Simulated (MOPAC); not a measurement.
# MNDO run of C3H5F3O (SMILES CCOC(F)(F)F)

What is the electrostatic solvation energy at fixed shape (COSMO, dichloromethane) of C3H5F3O at MNDO? 

The calculation is run with MOPAC 23.2.5.

8 further runs of the same task are left out: 1 that didn't finish, 7 set aside as unsound or not needed.

## 1. The system as given

The species is C3H5F3O (12 atoms), meant as a singlet with charge 0. As SMILES, `CCOC(F)(F)F`. The coordinates come from a PBE0-D4/def2-TZVP relaxation. This is one conformer, not always the lowest.

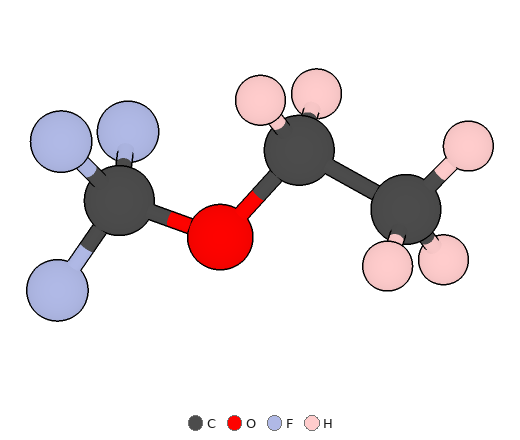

The structure, seen from a chosen angle (carbon dark grey, oxygen red, fluorine light blue, hydrogen pink).

## 2. Energy and forces at MNDO

c3h5f3o.mop reads:

```
MNDO 1SCF BONDS DISP GRADIENTS AUX(PRECISION=6) THREADS=1
C3H5F3O

C -0.061600 1 -1.808000 1 0.058000 1
C 0.080800 1 -0.402200 1 -0.455800 1
O -0.113900 1 0.483600 1 0.658200 1
C -0.013000 1 1.786200 1 0.396300 1
F 1.196100 1 2.129900 1 -0.076200 1
F -0.906200 1 2.204900 1 -0.514700 1
F -0.222700 1 2.457400 1 1.517500 1
H 0.079300 1 -2.513800 1 -0.762800 1
H -1.053600 1 -1.966900 1 0.483800 1
H 0.684300 1 -2.017800 1 0.826200 1
H -0.667700 1 -0.178800 1 -1.220600 1
H 1.075200 1 -0.229700 1 -0.876000 1
```

Started as:

```console
$ mopac c3h5f3o.mop
```

c3h5f3o.out (excerpt; [...] marks lines left out):

```text
MOPAC v23.2.5
MNDO CALCULATION RESULTS
[...]
           Empirical Formula: C3 H5 O F3  =    12 atoms
      MOLECULAR POINT GROUP   :   Cs
[...]
     SCF FIELD WAS ACHIEVED
[...]
                              SUM =       -203.52637 KCAL/MOL = FINAL HEAT OF FORMATION
          TOTAL ENERGY            =      -2216.34721 EV
          ELECTRONIC ENERGY       =      -7130.05373 EV
          CORE-CORE REPULSION     =       4913.70652 EV
          COSMO AREA              =        128.80 SQUARE ANGSTROMS
          COSMO VOLUME            =        114.51 CUBIC ANGSTROMS
          GRADIENT NORM           =        151.41838          =       43.71072 PER ATOM
          IONIZATION POTENTIAL    =         12.943016 EV
          HOMO LUMO ENERGIES (EV) =        -12.943  1.886
          NO. OF FILLED LEVELS    =         22
          MOLECULAR WEIGHT        =        114.0671         POINT GROUP:  Cs
[...]
                             CARTESIAN COORDINATES
   1    C       -0.061600000    -1.808000000     0.058000000
   2    C        0.080800000    -0.402200000    -0.455800000
   3    O       -0.113900000     0.483600000     0.658200000
   4    C       -0.013000000     1.786200000     0.396300000
   5    F        1.196100000     2.129900000    -0.076200000
   6    F       -0.906200000     2.204900000    -0.514700000
   7    F       -0.222700000     2.457400000     1.517500000
   8    H        0.079300000    -2.513800000    -0.762800000
   9    H       -1.053600000    -1.966900000     0.483800000
  10    H        0.684300000    -2.017800000     0.826200000
  11    H       -0.667700000    -0.178800000    -1.220600000
  12    H        1.075200000    -0.229700000    -0.876000000
[...]
              NET ATOMIC CHARGES AND DIPOLE CONTRIBUTIONS
  ATOM NO.   TYPE          CHARGE      No. of ELECS.   s-Pop       p-Pop
    1          C           0.019328        3.9807     1.20853     2.77214
    2          C           0.165960        3.8340     1.21954     2.61450
    3          O          -0.343362        6.3434     1.82071     4.52265
    4          C           0.749808        3.2502     1.08808     2.16211
    5          F          -0.238699        7.2387     1.89090     5.34780
    6          F          -0.238699        7.2387     1.89087     5.34783
    7          F          -0.200555        7.2006     1.88329     5.31727
    8          H           0.009360        0.9906     0.99064
    9          H           0.017472        0.9825     0.98253
   10          H           0.017418        0.9826     0.98258
   11          H           0.021072        0.9789     0.97893
   12          H           0.020897        0.9791     0.97910
 DIPOLE           X         Y         Z       TOTAL
 POINT-CHG.     0.095    -2.678    -0.937     2.839
 HYBRID         0.073     0.127    -0.338     0.368
 SUM            0.167    -2.552    -1.275     2.857
[...]
 * JOB ENDED NORMALLY *
[...]
```

Wall time 0.04 s (1 thread of Arm Neoverse N1, shared host).

## 3. The charge distribution at MNDO (COSMO dichloromethane)

input.mop reads:

```
MNDO PRTINT DENSITY ENPART EPS=8.93 1SCF AUX(PRECISION=9) THREADS=1
properties of C3H5F3O
CCOC(F)(F)F
C     -0.061600    -1.808000     0.058000
C      0.080800    -0.402200    -0.455800
O     -0.113900     0.483600     0.658200
C     -0.013000     1.786200     0.396300
F      1.196100     2.129900    -0.076200
F     -0.906200     2.204900    -0.514700
F     -0.222700     2.457400     1.517500
H      0.079300    -2.513800    -0.762800
H     -1.053600    -1.966900     0.483800
H      0.684300    -2.017800     0.826200
H     -0.667700    -0.178800    -1.220600
H      1.075200    -0.229700    -0.876000
```

Started as:

```console
$ mopac input.mop
```

input.out (excerpt; [...] marks lines left out):

```text
MOPAC v23.2.5
MNDO CALCULATION RESULTS
[...]
           Empirical Formula: C3 H5 O F3  =    12 atoms
      MOLECULAR POINT GROUP   :   Cs
[...]
     SCF FIELD WAS ACHIEVED
[...]
          FINAL HEAT OF FORMATION =       -206.44968 KCAL/MOL =    -863.78546 KJ/MOL
          VAN DER WAALS AREA      =        128.80 SQUARE ANGSTROMS
          DIELECTRIC ENERGY       =         -0.13436 EV
          COSMO AREA              =        128.80 SQUARE ANGSTROMS
          COSMO VOLUME            =        114.51 CUBIC ANGSTROMS
          IONIZATION POTENTIAL    =         12.697360 EV
          HOMO LUMO ENERGIES (EV) =        -12.697  1.984
          NO. OF FILLED LEVELS    =         22
          MOLECULAR WEIGHT        =        114.0671         POINT GROUP:  Cs
[...]
              NET ATOMIC CHARGES AND DIPOLE CONTRIBUTIONS
  ATOM NO.   TYPE          CHARGE      No. of ELECS.   s-Pop       p-Pop
    1          C           0.020503        3.9795     1.20845     2.77105
    2          C           0.164059        3.8359     1.22146     2.61448
    3          O          -0.356577        6.3566     1.82009     4.53649
    4          C           0.758793        3.2412     1.08630     2.15491
    5          F          -0.242558        7.2426     1.89021     5.35235
    6          F          -0.242687        7.2427     1.89018     5.35250
    7          F          -0.210268        7.2103     1.88238     5.32789
    8          H           0.018228        0.9818     0.98177
    9          H           0.013621        0.9864     0.98638
   10          H           0.013841        0.9862     0.98616
   11          H           0.031287        0.9687     0.96871
   12          H           0.031759        0.9682     0.96824
 DIPOLE           X         Y         Z       TOTAL
 POINT-CHG.     0.140    -2.892    -1.178     3.125
 HYBRID         0.067     0.151    -0.311     0.352
 SUM            0.207    -2.740    -1.488     3.125
[...]
 * JOB ENDED NORMALLY *
[...]
```

It took 0.04 s on 1 thread of Arm Neoverse N1, shared host.

Atomic charges (e):

| atom | program's own |
| --- | --- |
| C1 | +0.021 |
| C2 | +0.164 |
| O3 | -0.357 |
| C4 | +0.759 |
| F5 | -0.243 |
| F6 | -0.243 |
| F7 | -0.210 |
| H8 | +0.018 |
| H9 | +0.014 |
| H10 | +0.014 |
| H11 | +0.031 |
| H12 | +0.032 |

## 4. Summary of results

Level: MNDO.

| quantity | value |
| --- | --- |
| gas phase: total energy | -81.44926 Eh |
| gas phase: dipole moment | 2.86 D |
| gas phase: HOMO energy | -12.94 eV |
| gas phase: LUMO energy | 1.89 eV |
| gas phase: HOMO–LUMO gap | 14.83 eV |
| gas phase: heat of formation at this unrelaxed shape | -203.5 kcal/mol |
| gas phase: largest force on an atom | 3.961 eV/Å |
| COSMO, dichloromethane: dipole moment | 3.13 D |
| COSMO, dichloromethane: HOMO energy | -12.70 eV |
| COSMO, dichloromethane: LUMO energy | 1.98 eV |
| COSMO, dichloromethane: HOMO–LUMO gap | 14.68 eV |
| COSMO, dichloromethane: heat of formation | -206.4 kcal/mol |
| energy change from gas to solvent at fixed shape | -0.127 eV |

The solvent model (COSMO, dichloromethane) lowers the energy by 0.13 eV (−2.9 kcal/mol) at the same shape. It holds the electrostatic part alone, without cavity or dispersion terms. The largest force (gas phase) is 3.96 eV/Å: the shape isn't a stationary point for this species at this level.
